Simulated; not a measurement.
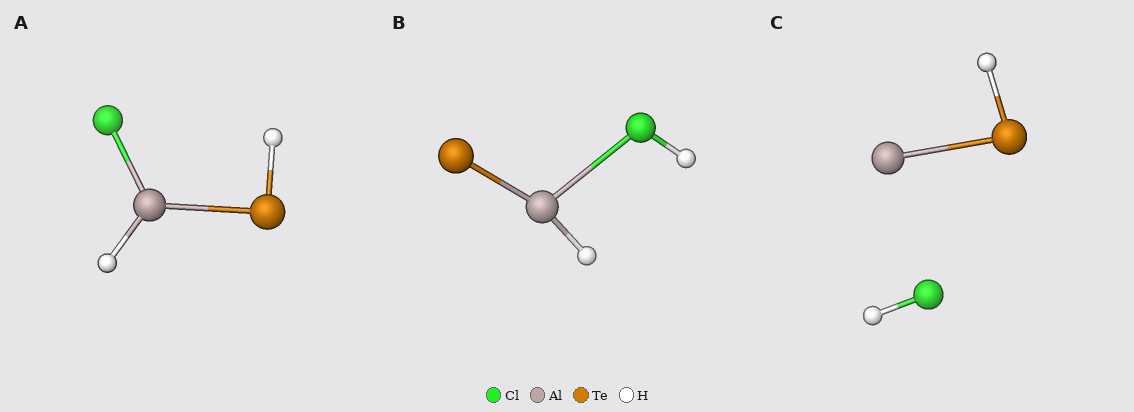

3 stationary structures of one formula. Geometries: PBE0-D4/def2-TZVP. Electronic energies: PBE-D4/def2-TZVPP, without zero-point energy. No frequency run is at hand to confirm each as a minimum.

Question: Rank them by energy, lowest first.

Answer: A is lowest (Cs); B lies 177.4 kJ/mol above it (Cs), C lies 211.8 kJ/mol above it (Cs).

Run times: 3 timed runs behind this (PBE-D4/def2-TZVPP; inputs of 5 atoms) needed 1.6 to 1.9 s of wall time each, on 2 threads of Intel Xeon Platinum 8259CL. The hosts were shared, and the program was a development build.
